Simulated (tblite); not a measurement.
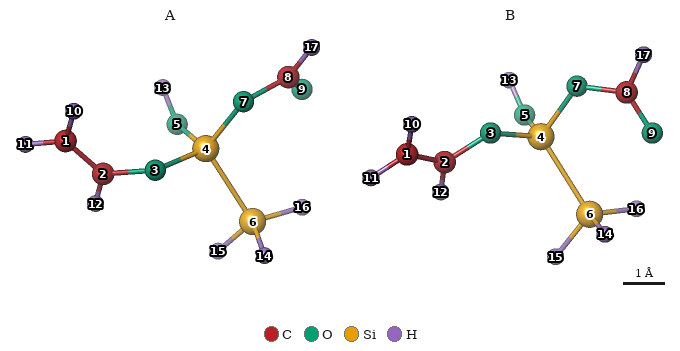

Two geometries of C3H8O4Si2, drawn at one scale. One is the start of a relaxation, the other its converged end. Style: ball-and-stick. Shown at a tilt.

Computed with GFN2-xTB geometry optimisation, gas phase (tblite). 

**Which geometry has the lower energy?**

Structure B is the relaxed one. O9 moves most after the best rigid fit: 1.72 Å. By element the largest moves are O 1.72 Å, H 1.15 Å, Si 0.60 Å, C 0.50 Å. Among the contacts that change: O3–Si4 1.771 → 1.633 Å, O7–C8 1.377 → 1.295 Å, Si4–O5 1.702 → 1.624 Å, Si4–Si6 2.234 → 2.284 Å. Bond angles that change, for instance: C2–O3–Si4 116.3° → 129.2°, O3–Si4–Si6 106.9° → 119.6°, O7–C8–H17 122.8° → 111.5°. Among other motions, groups turn about C2–O3 by about 65°, Si4–O7 by about 55°, O3–Si4 by about 50°. After 184 geometry steps the energy has fallen by 113.0 kJ/mol.

Cost: the GFN2-xTB geometry optimisation behind this (17 atoms in its input) took 1.6 s of wall time on one thread of Arm Neoverse V1, with a peak memory of 0.18 GiB. The host was shared with other jobs.
